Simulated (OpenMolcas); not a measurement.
# NH3 (ammonia): a chain of runs

We compute the energy (UHF/STO-3G), then the energy (CASSCF(2,2)/STO-3G), then a single-point energy (CASPT2(2,2)/STO-3G), then the energy (SC-NEVPT2(2,2)/STO-3G), then the energy (MRCI(2,2)/STO-3G) of NH3 (ammonia). 

The results are computed with OpenMolcas 26.06.

### 1 The molecule

NH3: 4 atoms, total charge 0, spin state singlet. SMILES: `N`. The N1–H4 distance was set to 1.519 Å, away from the relaxed value. At this shape a bond of the SMILES string is far longer than usual.

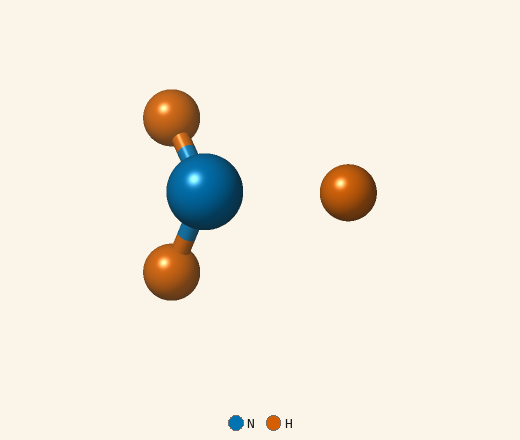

Viewed from a chosen angle; nitrogen blue, hydrogen orange.

### 2 The energy at UHF/STO-3G (run 1)

File struct.xyz:

```xyz
4

N     -0.338349     0.197060     0.537033
H      0.222031    -0.354230     1.175283
H     -1.155919    -0.354350     0.307193
H      0.466920     0.354280    -0.741200
```

File step1.input:

```
&GATEWAY
BasLib
$CurrDir
Coord
struct.xyz
Basis
STO-3G
Group
NoSym
&SEWARD
&SCF
UHF
Scramble
0.25
PrOrbitals
1 1
```

The basis set STO-3G is read from a file made from the Basis Set Exchange's data (not shown).

Run with:

```
$ export MOLCAS_MEM=1860
$ pymolcas step1.input > step1.log
```

The log of the run:

```text
--- Start Module: gateway ---
[...]
--- Stop Module: gateway /rc=_RC_ALL_IS_WELL_ ---
--- Start Module: seward ---
[...]
      Basis functions            8
--- Stop Module: seward /rc=_RC_ALL_IS_WELL_ ---
--- Start Module: scf ---
[...]
       Convergence after  19 Iterations
[...]
::    Total SCF energy                                -55.3394351010
[...]
      Total spin, S                                     0.2630724142
[...]
      Total electronic charge=   10.000000
      Total            charge=   -0.000000
[...]
      Dipole Moment (debye):
      Origin of the operator (angstrom)=   -0.3059    0.1411    0.4855
                   X=  1.4417E-01               Y= -1.6833E+00               Z= -2.2861E-01           Total=  1.7048E+00
      Quadrupole Moment (debye*angstrom):
[...]
--- Stop Module: scf /rc=_RC_ALL_IS_WELL_ ---
[...]
```

Wall time 1.8 s (1 thread of Arm Neoverse V1, shared host); peak memory 0.37 GiB.

### 3 A single-point energy at CASSCF(2,2)/STO-3G (run 2)

struct.xyz is that of step 2.

File step2.inp:

```
>>> EXPORT MOLCAS_PRINT=2

&GATEWAY
  BASLIB = $CurrDir
  COORD = struct.xyz
  BASIS = STO-3G
  GROUP = NoSym

&SEWARD

&RASSCF
  FILEORB = $CurrDir/step1.UnaOrb
  SPIN = 1
  NACTEL = 2 0 0
  INACTIVE = 4
  RAS2 = 2
  ORBLISTING = Nothing
```

The basis set STO-3G is read from a file made from the Basis Set Exchange's data (not shown).

Run with:

```
$ export MOLCAS_MEM=1860
$ pymolcas step2.inp > step2.log
```

The log of the run:

```text
--- Start Module: gateway ---
[...]
--- Stop Module: gateway /rc=_RC_ALL_IS_WELL_ ---
--- Start Module: seward ---
[...]
      Basis functions            8
--- Stop Module: seward /rc=_RC_ALL_IS_WELL_ ---
--- Start Module: rasscf ---
[...]
      Number of active orbitals                  2
[...]
      Spin quantum number                      0.0
[...]
      Active orbitals                            2
[...]
      Number of CSFs                             3
[...]
      Number of root(s) required                 1
[...]
      Convergence after 10 iterations
[...]
      printout of CI-coefficients larger than  0.05 for root  1
      energy=     -55.388823
      conf/sym  11     Coeff  Weight
             1  20   0.96576 0.93269
             3  02  -0.25944 0.06731
      Natural orbitals and occupation numbers for root  1
      sym 1:   1.865386   0.134614
      ************************************************************************************************************************
      *                                                    Final results                                                     *
[...]
::    RASSCF root number  1 Total energy:    -55.38882347
[...]
      Total electronic charge=   10.000000
      Total            charge=   -0.000000
[...]
      Dipole Moment (debye):
      Origin of the operator (angstrom)=   -0.3059    0.1411    0.4855
                   X=  1.6300E-01               Y= -1.6884E+00               Z= -2.5850E-01           Total=  1.7158E+00
      Quadrupole Moment (debye*angstrom):
[...]
--- Stop Module: rasscf /rc=_RC_ALL_IS_WELL_ ---
[...]
```

Wall time 1.7 s (1 thread of Arm Neoverse V1, shared host); peak memory 0.37 GiB.

### 4 A single-point energy at CASPT2(2,2)/STO-3G (run 3)

struct.xyz is that of step 3.

File step3.inp:

```
>>> EXPORT MOLCAS_PRINT=2

&gateway
  baslib=$CurrDir
  coord=struct.xyz
  basis=STO-3G
  group=NoSym

&seward

&rasscf
  fileorb=$CurrDir/step2.RasOrb
  spin=1
  nactel=2 0 0
  inactive=4
  ras2=2
  orblisting=Nothing

&caspt2
  imaginary=0.1
  frozen=1
```

The basis set STO-3G is read from a file made from the Basis Set Exchange's data (not shown).

Run with:

```
$ export MOLCAS_MEM=1860
$ pymolcas step3.inp > step3.log
```

The log of the run:

```text
--- Start Module: gateway ---
[...]
--- Stop Module: gateway /rc=_RC_ALL_IS_WELL_ ---
[...]
      Basis functions            8
[...]
--- Start Module: rasscf ---
[...]
      Number of active orbitals                  2
[...]
      Spin quantum number                      0.0
[...]
      Active orbitals                            2
[...]
      Number of CSFs                             3
[...]
      Number of root(s) required                 1
[...]
      Convergence after  4 iterations
[...]
      printout of CI-coefficients larger than  0.05 for root  1
      energy=     -55.388823
      conf/sym  11     Coeff  Weight
             1  20   0.96576 0.93269
             3  02  -0.25944 0.06731
      Natural orbitals and occupation numbers for root  1
      sym 1:   1.865386   0.134614
      ************************************************************************************************************************
      *                                                    Final results                                                     *
[...]
::    RASSCF root number  1 Total energy:    -55.38882347
[...]
      Total electronic charge=   10.000000
      Total            charge=   -0.000000
[...]
      Dipole Moment (debye):
      Origin of the operator (angstrom)=   -0.3059    0.1411    0.4855
                   X=  1.6301E-01               Y= -1.6883E+00               Z= -2.5852E-01           Total=  1.7158E+00
      Quadrupole Moment (debye*angstrom):
[...]
--- Stop Module: rasscf /rc=_RC_ALL_IS_WELL_ ---
--- Start Module: caspt2 ---
[...]
 ###    WARNING: User changed nr of frozen orbitals.                         ###
 ###############################################################################
[...]
      E2 (Variational):          -0.0356198858
      Total energy:             -55.4244433607
[...]
      Reference weight:           0.98623
[...]
::    CASPT2 Root  1     Total energy:    -55.42444336
[...]
--- Stop Module: caspt2 /rc=_RC_ALL_IS_WELL_ ---
[...]
```

It took 1.7 s on 1 thread of Arm Neoverse V1, shared host; peak memory 0.37 GiB.

### 5 The energy at SC-NEVPT2(2,2)/STO-3G (run 4)

struct.xyz is that of step 4.

File step4.inp:

```
&GATEWAY
BasLib = $CurrDir
Coord = struct.xyz
Basis = STO-3G
Group = NoSym
&SEWARD
&RASSCF
FileOrb = $CurrDir/step2.RasOrb
Spin = 1
Nactel = 2 0 0
Inactive = 4
Ras2 = 2
OrbListing = Nothing
&CASPT2
SC-NEVPT2
Frozen = 1
```

The basis set STO-3G is read from a file made from the Basis Set Exchange's data (not shown).

Run with:

```
$ export MOLCAS_MEM=1860
$ pymolcas step4.inp > step4.log
```

The log of the run:

```text
--- Start Module: gateway ---
[...]
--- Stop Module: gateway /rc=_RC_ALL_IS_WELL_ ---
[...]
      Basis functions            8
[...]
--- Start Module: rasscf ---
[...]
      Number of active orbitals                  2
[...]
      Spin quantum number                      0.0
[...]
      Active orbitals                            2
[...]
      Number of CSFs                             3
[...]
      Number of root(s) required                 1
[...]
      Convergence after  4 iterations
[...]
      printout of CI-coefficients larger than  0.05 for root  1
      energy=     -55.388823
      conf/sym  11     Coeff  Weight
             1  20   0.96576 0.93269
             3  02  -0.25944 0.06731
      Natural orbitals and occupation numbers for root  1
      sym 1:   1.865386   0.134614
      ************************************************************************************************************************
      *                                                    Final results                                                     *
[...]
::    RASSCF root number  1 Total energy:    -55.38882347
[...]
      Total electronic charge=   10.000000
      Total            charge=   -0.000000
[...]
      Dipole Moment (debye):
      Origin of the operator (angstrom)=   -0.3059    0.1411    0.4855
                   X=  1.6301E-01               Y= -1.6883E+00               Z= -2.5852E-01           Total=  1.7158E+00
      Quadrupole Moment (debye*angstrom):
[...]
--- Stop Module: rasscf /rc=_RC_ALL_IS_WELL_ ---
--- Start Module: caspt2 ---
[...]
 ###    WARNING: User changed nr of frozen orbitals.                         ###
 ###############################################################################
[...]
      E2 (Variational):          -0.0359182073
[...]
      E2 (Variational):          -0.0358724889
      Total energy:             -55.4246959638
[...]
      Reference weight:           0.98592
[...]
::    SC-NEVPT2 Root  1     Total energy:    -55.42469596
[...]
--- Stop Module: caspt2 /rc=_RC_ALL_IS_WELL_ ---
[...]
```

Run time: 1.7 s. Hardware: 1 thread of Arm Neoverse V1, shared host; peak memory 0.37 GiB.

### 6 A single-point energy at MRCI(2,2)/STO-3G (run 5)

struct.xyz is that of step 5.

File step5.inp:

```
* H3N MRCI
>>> EXPORT MOLCAS_PRINT=2

&GATEWAY
 BasLib
 $CurrDir
 Coord
 struct.xyz
 Basis
 STO-3G
 Group
 NoSym

&SEWARD

&RASSCF
 FileOrb
 $CurrDir/step2.RasOrb
 Spin
 1
 Nactel
 2 0 0
 Inactive
 4
 Ras2
 2
 OrbListing
 Nothing

&MOTRA
 LumOrb
 Frozen
 1

&GUGA
 Electrons
 8
 Spin
 1
 Inactive
 3
 Active
 2
 CIAll
 1

&MRCI
 SDCI
```

The basis set STO-3G is read from a file made from the Basis Set Exchange's data (not shown).

Run with:

```
$ export MOLCAS_MEM=1860
$ pymolcas step5.inp > step5.log
```

The log of the run:

```text
--- Start Module: gateway ---
[...]
--- Stop Module: gateway /rc=_RC_ALL_IS_WELL_ ---
[...]
      Basis functions            8
[...]
      Number of active orbitals                  2
[...]
      Spin quantum number                      0.0
[...]
      Active orbitals                            2
[...]
      Number of CSFs                             3
[...]
      Number of root(s) required                 1
[...]
      Convergence after  4 iterations
[...]
      printout of CI-coefficients larger than  0.05 for root  1
      energy=     -55.388823
      conf/sym  11     Coeff  Weight
             1  20   0.96576 0.93269
             3  02  -0.25944 0.06731
      Natural orbitals and occupation numbers for root  1
      sym 1:   1.865386   0.134614
      ************************************************************************************************************************
      *                                                    Final results                                                     *
[...]
::    RASSCF root number  1 Total energy:    -55.38882347
[...]
      Dipole Moment (debye):
      Origin of the operator (angstrom)=   -0.3059    0.1411    0.4855
                   X=  1.6301E-01               Y= -1.6883E+00               Z= -2.5852E-01           Total=  1.7158E+00
      Quadrupole Moment (debye*angstrom):
[...]
      *** WARNING: Default frozen orbitals is overwritten by user input.
      *** Default values:   1
[...]
--- Start Module: guga ---
[...]
--- Stop Module: guga /rc=_RC_ALL_IS_WELL_ ---
--- Start Module: mrci ---
[...]
       (But an ACPF correction will be computed)
       USE THE DEFAULT ACPF G-VALUE GFAC=  0.25000000000000000
[...]
                      CI ENERGY:   -55.43745539
[...]
                ACPF CORRECTION:    -0.00098524
[...]
      Total electronic charge=   10.000000
      Total            charge=   -0.000000
[...]
     ACPF CORRECTION:     -0.00098524
[...]
  CI State   1     Total energy:    -55.43745539     QDav:     -0.00132259     QACPF:     -0.00098524
[...]
--- Stop Module: mrci /rc=_RC_ALL_IS_WELL_ ---
[...]
```

Wall time 1.9 s (1 thread of Arm Neoverse V1, shared host); peak memory 0.37 GiB.

### 7 Summary of results

| quantity | value |
| --- | --- |
| run 1, UHF/STO-3G: total energy | -55.33944 Eh |
| run 1, UHF/STO-3G: dipole moment | 1.70 D |
| run 1, UHF/STO-3G: HOMO energy | -8.78 eV |
| run 1, UHF/STO-3G: LUMO energy | 9.40 eV |
| run 1, UHF/STO-3G: HOMO–LUMO gap | 18.18 eV |
| run 1, UHF/STO-3G: ⟨S²⟩ | 0.332 |
| run 2, CASSCF(2,2)/STO-3G: total energy | -55.38882 Eh |
| run 2, CASSCF(2,2)/STO-3G: dipole moment (CASSCF density) | 1.72 D |
| run 3, CASPT2(2,2)/STO-3G: total energy | -55.42444 Eh |
| run 3, CASPT2(2,2)/STO-3G: dipole moment (CASSCF density) | 1.72 D |
| run 4, SC-NEVPT2(2,2)/STO-3G: total energy | -55.42470 Eh |
| run 4, SC-NEVPT2(2,2)/STO-3G: dipole moment (CASSCF density) | 1.72 D |
| run 5, MRCI(2,2)/STO-3G: total energy | -55.43746 Eh |
| run 5, MRCI(2,2)/STO-3G: dipole moment (CASSCF density) | 1.72 D |

What this shows: ⟨S²⟩ (run 1, UHF/STO-3G) is 0.33 where a pure singlet has 0.00: the reference is spin-contaminated. Mulliken charges (run 1, UHF/STO-3G) run from -0.34 on N1 to +0.15 on H2.
